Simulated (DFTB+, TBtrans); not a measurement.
# Alkanedithiol-3 between two carbon chains: one junction, four ways to compute it

The conductance of alkanedithiol-3 between two carbon chains at zero bias, for electrons of each energy, on one geometry, by PBE and SZ basis (SIESTA); DFTB with the mio parameters (DFTB+); GFN1-xTB (DFTB+); GFN2-xTB (DFTB+). SZ, SZP and DZP are atomic-orbital bases of growing size. Both spins are treated alike.

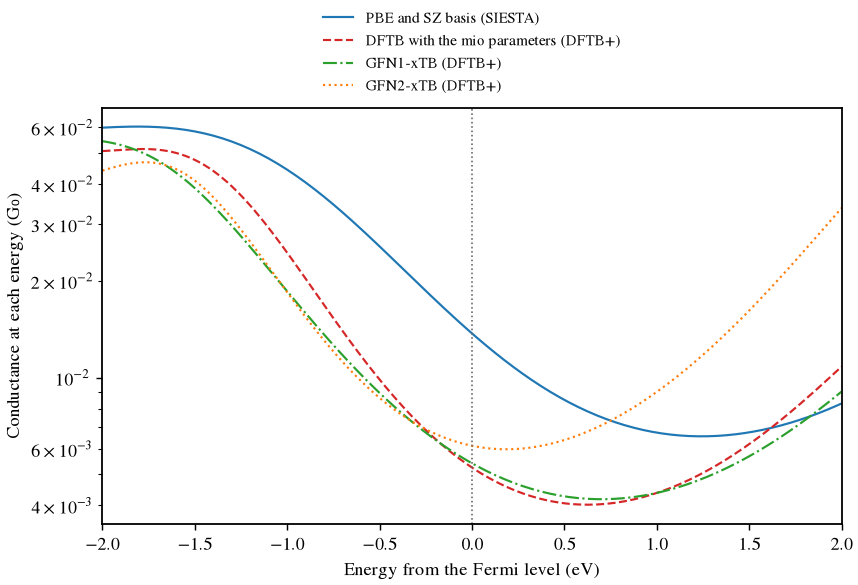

| run | conductance at the Fermi level (G₀ = 2e²/h) |
| --- | --- |
| PBE and SZ basis (SIESTA) | 0.0137 |
| DFTB with the mio parameters (DFTB+) | 0.00525 |
| GFN1-xTB (DFTB+) | 0.00541 |
| GFN2-xTB (DFTB+) | 0.00613 |

At the Fermi level the largest conductance, 0.0137 G₀ (PBE and SZ basis (SIESTA)), is 2.6 times the smallest, 0.00525 G₀ (DFTB with the mio parameters (DFTB+)). Elsewhere in the window they part by up to a factor of 4.1.

Measured cost of this study's runs, whether or not they are used above (H6C19S2, 27 atoms, k-mesh 1×1×2, transverse mesh 1×1), on shared hosts:

| program | run | level | basis | hardware | wall time |
| --- | --- | --- | --- | --- | --- |
| TBtrans | transmission | PBE | SZ | 2 MPI ranks of Intel Xeon Platinum 8488C (Sapphire Rapids) | 0.97 s |
| DFTB+ | – | – | – | 2 threads of Intel Xeon Platinum 8488C (Sapphire Rapids) | 3.9 s |
| DFTB+ | whole script | GFN1-xTB | – | 2 threads of Intel Xeon Platinum 8488C (Sapphire Rapids) | 0.61 s |
| DFTB+ | whole script | GFN2-xTB | – | 2 threads of Intel Xeon Platinum 8488C (Sapphire Rapids) | 0.58 s |

Each time is that of one step. Some steps read the files of earlier runs, which need not all be listed here.
